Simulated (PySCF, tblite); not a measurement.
# C₃₄H₅₂B₄O₈: electronic excitations, NMR shifts, part 2 of 2

tblite 0.8.0 and PySCF 2.14.0. Atoms count from 0. The steps go on from the part before.

## 4. NMR shifts: GIAO KT3/pcSseg-1

Job settings and geometry (Å):

```
{"job": {"kind": "nmr", "xc": "KT3", "basis": "pcSseg-1", "pop": false}, "charge": 0, "multiplicity": 1}
C      6.907789    -1.676730     0.695752
C      5.660099    -2.302479     1.327619
C      5.969446    -2.672126     2.778761
O      4.638249    -1.305754     1.310007
B      3.700055    -1.637690     0.376171
C      2.411521    -0.790661     0.101992
C      1.190037    -1.422647     0.060951
C     -0.020447    -0.710202    -0.049906
C     -1.277846    -1.343828    -0.104520
C     -2.453992    -0.634155    -0.181644
B     -3.802755    -1.414504    -0.350187
O     -4.100577    -2.548487     0.350593
C     -5.422489    -2.959936     0.003557
C     -5.488340    -4.482967    -0.051902
C     -6.351425    -2.443299     1.108929
C     -5.660042    -2.231177    -1.362942
C     -7.085448    -1.738139    -1.589922
C     -5.229525    -3.079826    -2.567957
O     -4.754541    -1.125970    -1.290919
C     -2.407491     0.789163    -0.177934
B     -3.712963     1.650759    -0.089966
O     -4.734092     1.390176     0.777210
C     -5.750718     2.380486     0.621346
C     -6.189530     2.860628     2.005479
C     -6.937031     1.701090    -0.071140
C     -5.057945     3.479496    -0.271651
C     -4.561881     4.692149     0.526572
C     -5.899989     3.974212    -1.447053
O     -3.898945     2.816454    -0.772066
C     -1.184775     1.419822    -0.157056
C      0.028214     0.705027    -0.102481
C      1.287302     1.337198    -0.092166
C      2.463209     0.628180    -0.007402
B      3.824457     1.397314    -0.112375
O      4.063218     2.581633     0.524412
C      5.412122     2.970178     0.266321
C      6.235631     2.544048     1.487783
C      5.486511     4.484636     0.098412
C      5.769049     2.138671    -1.012981
C      5.454634     2.890820    -2.314117
C      7.207221     1.633745    -1.071032
O      4.855331     1.040509    -0.939316
O      3.942428    -2.853539    -0.190502
C      5.047829    -3.470907     0.464890
C      5.992078    -4.053551    -0.585903
C      4.475838    -4.619045     1.306673
H      7.726997    -2.387793     0.644055
H      7.216657    -0.835398     1.312828
H      6.669542    -1.303635    -0.296782
H      6.358482    -1.795591     3.291409
H      5.074270    -2.991810     3.301506
H      6.716061    -3.460545     2.816585
H      1.149503    -2.501212     0.124283
H     -1.312043    -2.424332    -0.087446
H     -6.464973    -4.801397    -0.406448
H     -5.328218    -4.878839     0.947959
H     -4.717929    -4.886182    -0.700993
H     -6.268464    -1.360925     1.172875
H     -6.028475    -2.861867     2.059341
H     -7.382647    -2.732458     0.927730
H     -7.771731    -2.581633    -1.593674
H     -7.388177    -1.031892    -0.825753
H     -7.135319    -1.239031    -2.554681
H     -4.217015    -3.448219    -2.423842
H     -5.232864    -2.448536    -3.453887
H     -5.906384    -3.915026    -2.725021
H     -6.625571     2.024468     2.547046
H     -5.344354     3.223421     2.580942
H     -6.934630     3.646226     1.915767
H     -6.608595     1.251148    -1.004442
H     -7.303588     0.910536     0.580691
H     -7.746459     2.401585    -0.255444
H     -4.003419     5.340849    -0.144467
H     -5.389923     5.253063     0.948863
H     -3.889847     4.372830     1.318549
H     -6.820531     4.428883    -1.090146
H     -6.133701     3.162735    -2.128190
H     -5.330168     4.718957    -1.997051
H     -1.146187     2.500144    -0.174472
H      1.320487     2.415902    -0.154515
H      5.829462     3.033874     2.369705
H      6.141803     1.469789     1.628229
H      7.280319     2.820773     1.378492
H      4.779131     4.832274    -0.647327
H      5.237059     4.956512     1.045494
H      6.491771     4.779762    -0.189924
H      4.434626     3.266228    -2.293310
H      5.535982     2.193044    -3.144872
H      6.147475     3.712993    -2.470912
H      7.437028     0.990170    -0.230088
H      7.894247     2.476686    -1.077708
H      7.342541     1.061147    -1.985496
H      5.472044    -4.841736    -1.124477
H      6.874528    -4.475000    -0.111519
H      6.290105    -3.297656    -1.304926
H      3.979250    -5.319658     0.638913
H      3.734603    -4.241205     2.006051
H      5.261040    -5.141421     1.844667
```

With the program's defaults for keys left out, this is: GIAO KT3/pcSseg-1 NMR shielding, non-relativistic, gas phase.

Output:

```text
start: PBE on a coarse grid of 76076 points
cycle   1  E = -2024.3400186462  dE =  6.069e+00  |g| = 2.170e+00  |ddm| = 9.553e+00
cycle   2  E = -2022.3303584876  dE =  2.010e+00  |g| = 3.826e+00  |ddm| = 6.805e+00
cycle   3  E = -2025.2547230676  dE = -2.924e+00  |g| = 5.828e-01  |ddm| = 5.342e+00
cycle   4  E = -2025.3226580278  dE = -6.793e-02  |g| = 1.581e-01  |ddm| = 6.818e-01
cycle   5  E = -2025.3258684238  dE = -3.210e-03  |g| = 1.058e-01  |ddm| = 2.709e-01
cycle   6  E = -2025.3286513104  dE = -2.783e-03  |g| = 3.052e-02  |ddm| = 1.458e-01
cycle   7  E = -2025.3288825738  dE = -2.313e-04  |g| = 6.536e-03  |ddm| = 3.699e-02
final grid: 682766 points
cycle   8  E = -2059.9377055160  dE = -9.545e-02  |g| = 3.420e-01  |ddm| = 1.334e+00
cycle   9  E = -2059.8761804509  dE =  6.153e-02  |g| = 6.721e-01  |ddm| = 9.254e-01
cycle  10  E = -2059.9579981174  dE = -8.182e-02  |g| = 2.606e-02  |ddm| = 6.539e-01
cycle  11  E = -2059.9581499298  dE = -1.518e-04  |g| = 1.059e-02  |ddm| = 5.117e-02
cycle  12  E = -2059.9581740597  dE = -2.413e-05  |g| = 4.716e-03  |ddm| = 1.730e-02
cycle  13  E = -2059.9581798735  dE = -5.814e-06  |g| = 1.592e-03  |ddm| = 6.787e-03
cycle  14  E = -2059.9581763963  dE =  3.477e-06  |g| = 4.166e-04  |ddm| = 2.193e-03
cycle  15  E = -2059.9581780377  dE = -1.641e-06  |g| = 2.094e-04  |ddm| = 6.620e-04
cycle  16  E = -2059.9581791689  dE = -1.131e-06  |g| = 5.293e-05  |ddm| = 2.665e-04
converged SCF energy = -2059.9581791689

GIAO shielding tensors (ppm)
atom      isotropic    diamagn.    paramagn.     s11        s22        s33       span
  0 C      154.570     250.662     -96.093    142.101    147.181    174.427     32.326
  1 C       98.563     241.780    -143.218     71.688     84.887    139.113     67.425
  2 C      157.955     247.486     -89.531    143.163    150.167    180.536     37.373
  3 O      143.158     414.164    -271.005     57.992    178.699    192.785    134.792
  4 B       73.986     213.693    -139.707     59.583     76.502     85.873     26.289
  5 C       58.553     271.305    -212.753    -28.033     21.860    181.831    209.864
  6 C       57.036     267.765    -210.729    -36.791     53.192    154.707    191.498
  7 C       60.505     269.258    -208.753     -4.344     -3.818    189.677    194.021
  8 C       57.810     267.353    -209.543    -35.981     54.332    155.079    191.060
  9 C       57.372     272.490    -215.118    -29.191     21.326    179.980    209.171
 10 B       73.140     212.213    -139.073     56.123     75.508     87.790     31.668
 11 O      146.590     412.165    -265.574     56.834    187.390    195.547    138.714
 12 C      100.079     245.963    -145.884     75.014     87.745    137.478     62.463
 13 C      159.718     248.342     -88.624    145.185    151.635    182.335     37.150
 14 C      156.424     251.501     -95.077    143.765    147.340    178.167     34.403
 15 C       98.390     247.745    -149.355     72.135     84.552    138.484     66.348
 16 C      159.434     246.849     -87.415    147.449    152.225    178.629     31.181
 17 C      156.459     252.376     -95.917    140.769    148.945    179.663     38.894
 18 O      145.174     414.168    -268.994     57.685    185.997    191.840    134.155
 19 C       58.519     271.301    -212.783    -28.096     21.891    181.760    209.856
 20 B       73.986     213.676    -139.690     59.608     76.469     85.880     26.273
 21 O      142.948     414.163    -271.215     57.711    178.597    192.535    134.824
 22 C       98.484     241.955    -143.471     71.633     84.849    138.969     67.337
 23 C      157.942     247.427     -89.485    143.131    150.120    180.573     37.442
 24 C      154.560     250.723     -96.164    142.067    147.195    174.416     32.349
 25 C       99.467     245.388    -145.921     72.724     87.316    138.361     65.637
 26 C      155.825     252.678     -96.853    142.279    146.380    178.816     36.536
 27 C      158.081     247.442     -89.361    143.456    151.013    179.774     36.317
 28 O      146.705     415.435    -268.729     59.598    183.676    196.842    137.244
 29 C       57.006     267.758    -210.752    -36.821     53.193    154.646    191.467
 30 C       60.482     269.300    -208.818     -4.390     -3.859    189.695    194.086
 31 C       57.819     267.338    -209.519    -35.926     54.322    155.062    190.988
 32 C       57.452     272.503    -215.050    -29.042     21.320    180.079    209.122
 33 B       73.159     212.242    -139.083     56.144     75.532     87.802     31.659
 34 O      146.486     412.213    -265.727     56.737    187.206    195.515    138.778
 35 C      100.057     246.056    -145.998     74.982     87.746    137.444     62.462
 36 C      156.430     251.554     -95.124    143.788    147.340    178.162     34.375
 37 C      159.728     248.326     -88.598    145.224    151.631    182.329     37.105
 38 C       98.405     247.661    -149.256     72.141     84.567    138.507     66.367
 39 C      156.393     252.394     -96.001    140.752    148.811    179.616     38.864
 40 C      159.414     246.852     -87.438    147.415    152.205    178.620     31.205
 41 O      145.229     414.188    -268.959     57.781    185.937    191.969    134.188
 42 O      146.837     415.467    -268.629     59.724    183.848    196.940    137.216
 43 C       99.483     245.448    -145.965     72.753     87.355    138.341     65.589
 44 C      158.054     247.452     -89.398    143.414    151.004    179.744     36.330
 45 C      155.746     252.685     -96.939    142.272    146.261    178.706     36.434
 46 H       30.494      27.554       2.940     26.107     29.668     35.706      9.598
 47 H       30.351      30.816      -0.465     26.763     29.098     35.192      8.429
 48 H       29.596      37.685      -8.089     26.423     27.223     35.142      8.719
 49 H       30.329      31.148      -0.819     26.139     29.651     35.197      9.058
 50 H       30.147      35.236      -5.089     26.012     29.648     34.780      8.768
 51 H       30.669      28.570       2.099     26.773     28.326     36.907     10.134
 52 H       23.709      49.020     -25.311     16.793     22.405     31.929     15.136
 53 H       23.753      48.917     -25.164     16.900     22.317     32.042     15.142
 54 H       30.649      29.070       1.580     26.582     28.525     36.841     10.259
 55 H       30.196      32.209      -2.013     26.706     27.919     35.963      9.257
 56 H       30.038      35.087      -5.049     25.905     28.971     35.240      9.335
 57 H       29.727      39.510      -9.783     24.647     28.784     35.748     11.101
 58 H       30.387      34.986      -4.599     27.326     28.606     35.228      7.901
 59 H       30.609      29.369       1.240     27.304     28.332     36.191      8.887
 60 H       30.715      26.648       4.067     26.709     28.673     36.763     10.054
 61 H       29.840      31.121      -1.281     26.124     28.095     35.300      9.176
 62 H       30.365      28.934       1.431     27.369     28.564     35.162      7.793
 63 H       30.156      39.732      -9.576     26.325     29.234     34.910      8.584
 64 H       30.509      35.940      -5.431     27.476     28.864     35.187      7.711
 65 H       30.707      31.854      -1.147     26.892     28.136     37.091     10.198
 66 H       30.326      31.154      -0.827     26.136     29.652     35.190      9.054
 67 H       30.141      35.218      -5.077     26.012     29.640     34.772      8.760
 68 H       30.667      28.528       2.139     26.767     28.316     36.917     10.150
 69 H       29.589      37.699      -8.110     26.420     27.201     35.145      8.725
 70 H       30.349      30.830      -0.482     26.765     29.095     35.185      8.420
 71 H       30.483      27.541       2.942     26.095     29.659     35.695      9.600
 72 H       30.280      35.931      -5.651     27.397     27.680     35.764      8.367
 73 H       30.576      31.783      -1.206     26.244     28.913     36.572     10.328
 74 H       30.101      39.185      -9.084     27.116     28.705     34.482      7.366
 75 H       30.603      28.178       2.424     26.765     28.487     36.556      9.791
 76 H       30.001      33.876      -3.875     25.336     30.549     34.119      8.783
 77 H       30.227      31.621      -1.394     26.284     28.523     35.874      9.590
 78 H       23.712      49.023     -25.311     16.799     22.406     31.930     15.131
 79 H       23.758      48.928     -25.171     16.912     22.319     32.042     15.131
 80 H       30.386      34.985      -4.599     27.323     28.608     35.227      7.904
 81 H       29.726      39.516      -9.790     24.648     28.779     35.751     11.103
 82 H       30.607      29.373       1.234     27.299     28.330     36.193      8.894
 83 H       30.038      35.105      -5.066     25.907     28.976     35.233      9.326
 84 H       30.199      32.219      -2.020     26.711     27.918     35.969      9.257
 85 H       30.650      29.070       1.580     26.584     28.520     36.846     10.262
 86 H       30.156      39.722      -9.566     26.332     29.226     34.909      8.577
 87 H       30.503      35.922      -5.419     27.475     28.856     35.178      7.703
 88 H       30.704      31.865      -1.161     26.894     28.135     37.083     10.189
 89 H       29.844      31.130      -1.287     26.128     28.103     35.301      9.173
 90 H       30.714      26.653       4.061     26.714     28.669     36.758     10.044
 91 H       30.364      28.940       1.424     27.367     28.564     35.162      7.795
 92 H       30.230      31.624      -1.394     26.286     28.531     35.874      9.588
 93 H       30.604      28.194       2.410     26.766     28.495     36.551      9.785
 94 H       30.000      33.880      -3.880     25.335     30.547     34.118      8.782
 95 H       30.273      35.933      -5.660     27.399     27.674     35.747      8.348
 96 H       30.091      39.170      -9.079     27.109     28.693     34.472      7.364
 97 H       30.572      31.805      -1.234     26.243     28.913     36.558     10.316
```

Wall time 1.7 min (8 threads of Arm Neoverse N1, shared host); peak memory 4 GiB.

The references, computed at this level on geometries of the same kind, shield at (ppm): ¹H TMS 31.76, ¹³C TMS 184.7, ¹⁷O H2O 330.8, ¹¹B BF3·OEt2 100.0. Their shielding less the atom's gives the shift. The references are single molecules in the gas phase, so shifts against H2O, NH3, PH3, H3PO4 or CFCl3 are not on the usual liquid scales and can be off by tens of ppm. Atoms listed in one row are averaged.

| atoms | environment | σ (ppm) | δ (ppm) |
| --- | --- | --- | --- |
| C6, C8, C29, C31 | aromatic CH | 57.4 | 127.3 |
| C5, C9, C19, C32 | substituted aromatic carbon | 58.0 | 126.7 |
| C7, C30 | ring-fusion aromatic carbon | 60.5 | 124.2 |
| C1, C12, C15, C22, C25 and 3 more | fully substituted sp3 carbon bonded to O | 99.1 | 85.6 |
| C0, C2, C13, C14, C16 and 11 more | methyl carbon | 157.3 | 27.4 |
| H52, H53, H78, H79 | hydrogen on an aromatic CH | 23.73 | 8.03 |
| H46, H47, H48, H49, H50 and 43 more | hydrogen on a methyl carbon | 30.30 | 1.46 |
| O3, O11, O18, O21, O28 and 3 more | oxygen bonded to C, B, in a 5-membered ring | 145.4 | 185.4 |
| B4, B10, B20, B33 | boron bonded to C, 2 O, in a 5-membered ring | 73.6 | 26.4 |

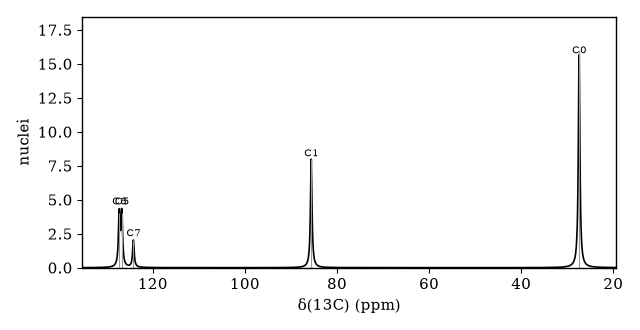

¹³C lines at the computed shifts, without couplings. Lines are broadened to a width of 0.40 ppm (Lorentzian).

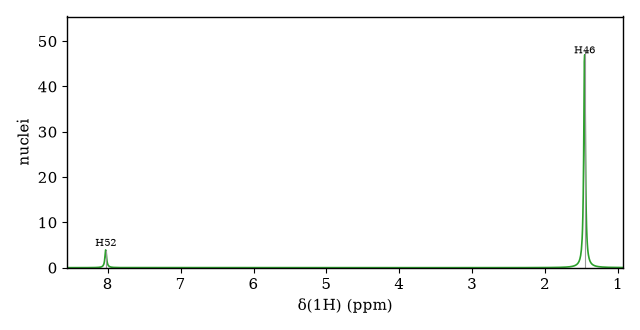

¹H lines at the computed shifts, without couplings. Lines are broadened to a width of 0.03 ppm (Lorentzian).

Ring of atoms C1, O3, B4, O42, C43: NICS(0) -4.9, NICS(1) -1.7, NICS(1)zz -1.7 ppm (means of both faces).

Ring of atoms C5, C6, C7, C30, C31, C32: NICS(0) -7.5, NICS(1) -10.7, NICS(1)zz -25.0 ppm (means of both faces).

## 5. What came out

The summary covers parts 1 to 2.

| quantity | value |
| --- | --- |
| lowest singlet (CAM-B3LYP/def2-SVP) | 4.41 eV (281 nm), f = 0.038 |
| brightest single state of those computed | state 3, 5.92 eV, f = 3.345 |
| lowest triplet | 3.01 eV |
| ¹³C shifts against TMS (KT3/pcSseg-1, means over atoms taken as alike) | 127.3, 126.7, 124.2, 85.6, 27.4 ppm |
| ¹H shifts against TMS (KT3/pcSseg-1, means over atoms taken as alike) | 8.03, 1.46 ppm |
| ¹⁷O shifts against H2O (KT3/pcSseg-1, means over atoms taken as alike) | 185.4 ppm |
| ¹¹B shifts against BF3·OEt2 (KT3/pcSseg-1, means over atoms taken as alike) | 26.4 ppm |

**Reading.** The first singlet state (HOMO→LUMO+1 0.58, HOMO−1→LUMO 0.38) lies at 4.41 eV and is weak; of the 6 states computed, the strongest absorption comes from state 3 at 5.92 eV. The lowest triplet lies 1.40 eV below the lowest singlet. At KT3/pcSseg-1: The largest span, 210 ppm, is at C5, C9, C19, C32, where the paramagnetic term is -214 ppm. NICS(1)zz of -25 ppm above the planar ring from C5 marks a diatropic (aromatic) ring current.
